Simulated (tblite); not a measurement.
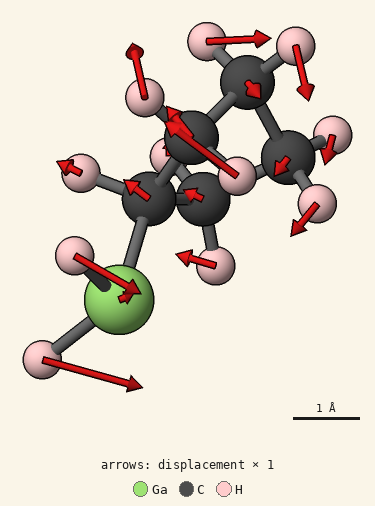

This is a relaxation of C5H11Ga. The starting structure is drawn; red arrows show the displacements, at their true length. The two geometries are superimposed by the best rigid fit.

A ball-and-stick model, seen from a free direction.

These are results of tblite 0.8.0, GFN2-xTB geometry optimisation, gas phase, not measurements. 

Q: Which element moves most?

A: Hydrogen: up to 1.60 Å, against 0.66 Å for carbon.

Q: Describe the change and its energy.

A: The largest move after the best rigid fit is that of an H atom, 1.60 Å. Largest moves by element: H 1.60 Å, C 0.66 Å, Ga 0.24 Å. Among the contacts that change: C–Ga 1.907 → 2.058 Å, Ga–H 1.691 → 1.595 Å, Ga–H 1.658 → 1.595 Å, C–C 1.492 → 1.541 Å. Bond angles that change, for instance: Ga–C–C 125.7° → 106.1°, C–Ga–H 103.2° → 121.6°, Ga–C–H 99.3° → 115.4°. Among other motions, torsion angles change about C–C by about 45°, C–C by about 30°, C–C by about 25°. The energy falls by 1.249 eV in 116 geometry steps.

The GFN2-xTB geometry optimisation behind this (17 atoms in its input) needed 0.68 s (wall time) on one thread of Arm Neoverse V1, with a peak memory of 0.18 GiB. The host was shared, so the time is rough.
